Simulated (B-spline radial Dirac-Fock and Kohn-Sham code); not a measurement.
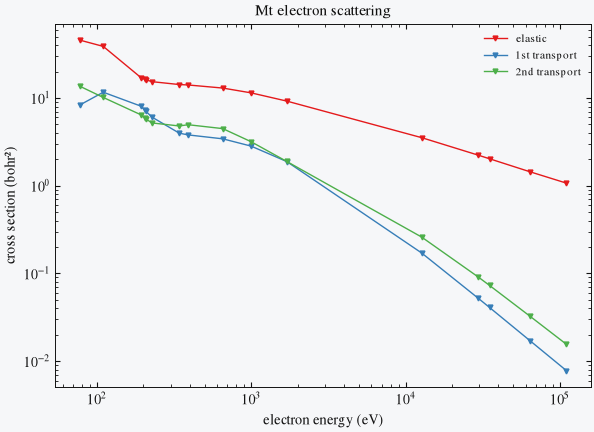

Figure. Integrated elastic and transport cross sections for electrons against energy. Species: atomic Mt. Computed with a radial B-spline solver: Dirac partial waves in the static Dirac–Fock field with Furness–McCarthy exchange, no polarisation or absorption.

The elastic and first transport cross sections are 45.7 and 8.32 bohr² at 77.5 eV, 13.0 and 3.42 bohr² at 654 eV and 1.07 and 0.00782 bohr² at 110 keV. Their ratio goes from 5.5 through a lowest value of 2.1 at 193 eV and then grows to 140 as the scattering turns forward. The model is rough under about 200 eV.
